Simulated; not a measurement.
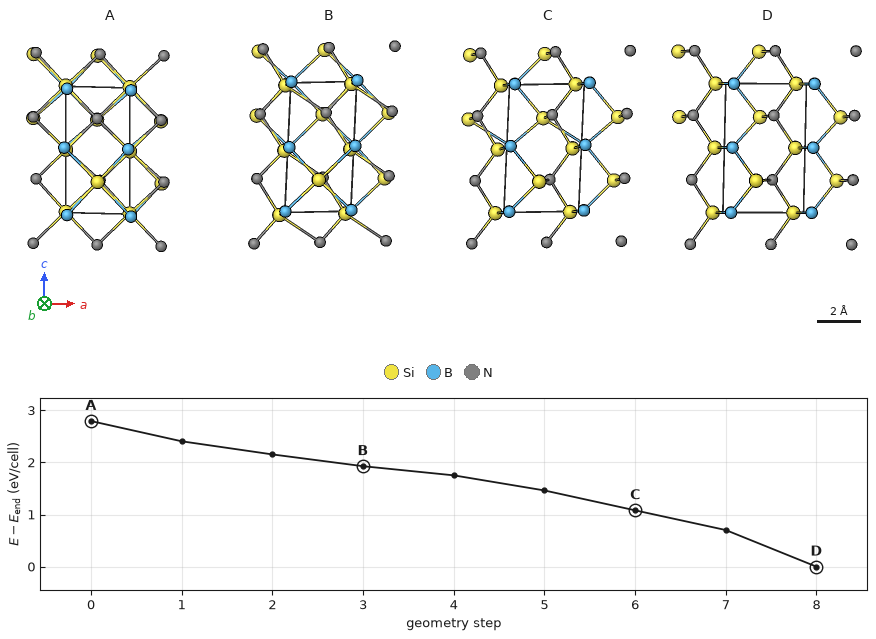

Frames of a relaxation of solid Si2BN (a generated structure, set up in P1) (coarse preliminary run), marked on the history of the run. A ball-and-stick model of the cell of the calculation, seen along the b axis.

Level of theory: DFT PBE, scalar-relativistic, plane waves, PAW.

Input
```yaml
crystal:
  lattice:
    - [-0.0379478492, 3.0277067761, 0.0050668009]
    - [-0.0060937889, 0.0068846198, 4.0803895751]
    - [5.9753798143, -0.0758956983, -0.0089695628]
  atoms:
    - { symbol: Si, position: [0.4967941935, 0.505388039, 0.2484265204] }
    - { symbol: Si, position: [0.4883423316, 0.4925521536, 0.7422523753] }
    - { symbol: Si, position: [0.0024649282, 0.0241752215, 0.4973316085] }
    - { symbol: Si, position: [-0.0020080542, 0.0069207754, 0.0057730837] }
    - { symbol: B, position: [0.0177546459, 0.4901269074, -0.0194421446] }
    - { symbol: B, position: [-0.0255797124, 0.5042181166, 0.5138693579] }
    - { symbol: "N", position: [0.5334596441, 0.0092872241, 0.2611649327] }
    - { symbol: "N", position: [0.4887720234, -0.0326684376, 0.7506242662] }
basis:
  ecutwfc: 420
kpoints:
  mp_grid: { grid: [8, 6, 4] }
hamiltonian:
  xc: pbe
scf:
  occupations: { method: gaussian, width: 0.2 }
  lower_state_search: "off"
output:
  forces: true
  stress: true
  eigenvalues: true
relax:
  adjacent_minimum: "off"
  f_tol: 0.025
  max_steps: 60
  cell: { stress_tol: 0.25 }
```

Command:
```bash
dft run input.yaml --threads 1 --pin off --max-ram 2560MiB --backend cpu --events-out ev --progress --plain --runs-dir out
```

**What happens along the run?**

The run was cut off at its time limit before the relaxation converged, so the last structure is only a point on the way. Over 8 geometry steps the energy falls by 2.795 eV per cell of the calculation. The largest force component goes from 1.9 to 1.2 eV/Å. The pressure goes from 3.09 to 3.10 GPa. The largest move relative to the cell is that of B6, 0.49 Å roughly along +a. By element the largest moves are B 0.49 Å, Si 0.48 Å, N 0.46 Å. The volume changes by +13.3 %, with a 3.028 → 3.817 Å (+26.1 %), b 4.080 → 3.590 Å (−12.0 %), c 5.976 → 6.105 Å (+2.2 %), α 90.2° → 90.0°, β 91.4° → 88.8°, γ 89.8° → 89.9°. Near-neighbour distances that change, for instance: Si3–N8 2.098 → 3.194 Å, Si4–N7 2.198 → 3.225 Å, Si1–B6 2.119 → 3.124 Å, Si4–N8 2.161 → 3.144 Å. Bonds break, among them: Si1–B5 (2.28 → 3.04 Å), Si1–B6 (2.12 → 3.12 Å), Si2–B5 (2.12 → 3.03 Å), Si2–B6 (2.03 → 2.91 Å). Among the angles between lasting bonds that change: B6–Si3–B6 172.6° → 129.5°, Si3–B6–Si3 172.6° → 129.5°, Si4–B5–Si4 170.8° → 128.3°. The space group stays P1 (No. 1). From step 0 to 3: Si4 moves most (0.30 Å), volume +5.5 %, energy −0.866 eV per cell of the calculation. From step 3 to 6: Si3 moves most (0.26 Å), volume +4.7 %, energy −0.847 eV per cell of the calculation. From step 6 to 8: B6 moves most (0.22 Å), volume +2.6 %, energy −1.081 eV per cell of the calculation.

| step | E − E(0), meV/atom | largest force component, eV/Å | pressure, GPa | volume, Å³/atom |
| --- | --- | --- | --- | --- |
| 0 | 0.00 | 1.9177 | 3.09 | 9.226 |
| 1 | -48.54 | 0.7720 | 0.92 | 9.264 |
| 2 | -80.03 | 0.7094 | 1.61 | 9.355 |
| 3 | -108.31 | 0.4878 | -2.35 | 9.731 |
| 4 | -130.24 | 1.7209 | 0.46 | 9.878 |
| 5 | -166.49 | 1.1301 | 2.29 | 10.024 |
| 6 | -214.17 | 0.6915 | 1.41 | 10.189 |
| 7 | -261.47 | 1.0895 | 2.76 | 10.365 |
| 8 | -349.34 | 1.2401 | 3.10 | 10.455 |

The PBE cell relaxation behind this (8 atoms in its input) was stopped at its time limit after 4.9 min of wall time on one thread of Intel Xeon at 2.5 GHz (Skylake/Cascade Lake), with a peak memory of 0.45 GiB. The host was shared, so the time is rough. The program was a development build.
